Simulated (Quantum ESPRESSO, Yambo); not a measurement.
A series of runs on ZrS2 (1T monolayer).

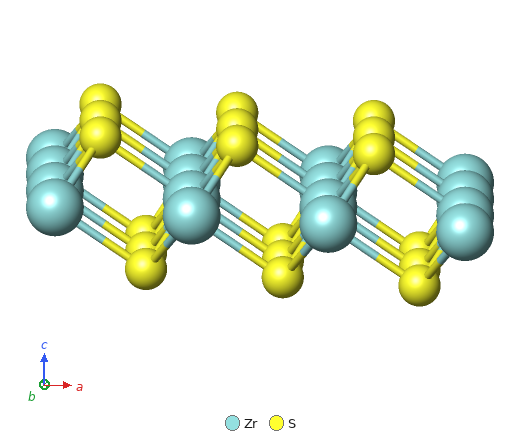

The structure (zirconium light teal, sulfur yellow). 3×3×1 cells are drawn. Some periodic images of atoms are drawn too.

The cell holds 3 atoms: 1 Zr and 2 S. Cell: a = 3.689 Å, b = 3.689 Å, c = 16.000 Å, α = 90.0°, β = 90.0°, γ = 120.0°. Vacuum lies along c.

```xyz
3
Lattice="3.6891 0.0000 0.0000 -1.8445 3.1948 0.0000 0.0000 0.0000 16.0000" Properties=species:S:1:pos:R:3
Zr    0.0000    0.0000    8.0000
S     0.0000    2.1299    9.4462
S     1.8445    1.0649    6.5538
```

The structure was relaxed with PBE. The runs that relaxed it are not among those shown.

Binding of the lowest exciton below the direct gap on several meshes. Program: Yambo 5.3.0.

| run | 100 / in-plane k points | binding (eV) |
| --- | --- | --- |
| 18×18×1 | 0.3086 | 0.693 |
| 15×15×1 | 0.4444 | 0.710 |
| 9×9×1 | 1.235 | 0.841 |
| 6×6×1 | 2.778 | 0.980 |

Question: Fit the values against 100 / in-plane k points by a straight line and predict the withheld run, 12×12×1 (100 / in-plane k points = 0.6944). How good is the prediction?

Least squares: the means are x = 1.191 and y = 0.806 eV; Σ(x − x̄)(y − ȳ) = 0.4487 and Σ(x − x̄)² = 3.856, so the slope is 0.1164.

binding: 0.667 +0.1164 x eV, with an r.m.s. residual of 0.017 eV. It predicts 0.748 eV; the run gave 0.753 eV, a miss of +0.005 eV, 2 % of the range of the series. The miss is well under the scatter of the fit, which is partly luck.

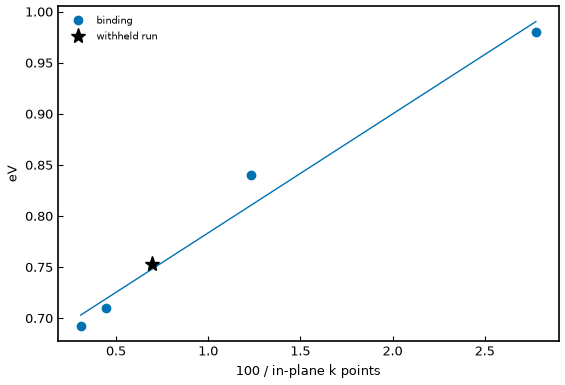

The fit and the withheld run.

The intercept is a rough guide to the converged binding; the curve need not stay straight, and the window of bands is narrow.

Limits: not at the basis limit; no spin-orbit coupling.

Wall times in the study that this comes from, which may hold more runs than are used here (PBE, ZrS2, 3 atoms, cutoff 58 Ry), on shared hosts:

| program | run | k-mesh | bands | hardware | wall time |
| --- | --- | --- | --- | --- | --- |
| Quantum ESPRESSO's pw.x | SCF | 9×9×1 | – | 8 MPI ranks of Intel Xeon Platinum 8259CL at 2.50GHz (Skylake/Cascade Lake) | 23 s |
| Quantum ESPRESSO's pw.x | states at fixed density | 9×9×1 | 34 | 8 MPI ranks of Intel Xeon Platinum 8259CL at 2.50GHz (Skylake/Cascade Lake) | 11 s |
| Quantum ESPRESSO's pw.x | states at fixed density | 12×12×1 | 34 | 8 MPI ranks of Intel Xeon Platinum 8259CL at 2.50GHz (Skylake/Cascade Lake) | 17 s |
| Quantum ESPRESSO's pw.x | states at fixed density | 15×15×1 | 34 | 8 MPI ranks of Intel Xeon Platinum 8259CL at 2.50GHz (Skylake/Cascade Lake) | 23 s |
| Quantum ESPRESSO's pw.x | states at fixed density | 18×18×1 | 34 | 8 MPI ranks of Intel Xeon Platinum 8259CL at 2.50GHz (Skylake/Cascade Lake) | 29 s |

Each time is that of one step. Some steps read the files of earlier runs, which need not all be listed here.

[Paths, hosts, dates, memory and timing lines, banners, echoed tables and standing remarks are left out of the program output.]

[Logs are printed without paths, hosts, clocks, repeated set-up lines and the standing remarks that a program may print on its own settings, such as how far it seeks lower states.]

[Runs of the session that timed out or met a known fault of the program may be left out.]

[Hosts, paths, dates, database ids (printed as entryN), source tags and the programs' standing remarks are cut or masked in the printed files.]

[This study's Quantum ESPRESSO runs used version 7.5.]
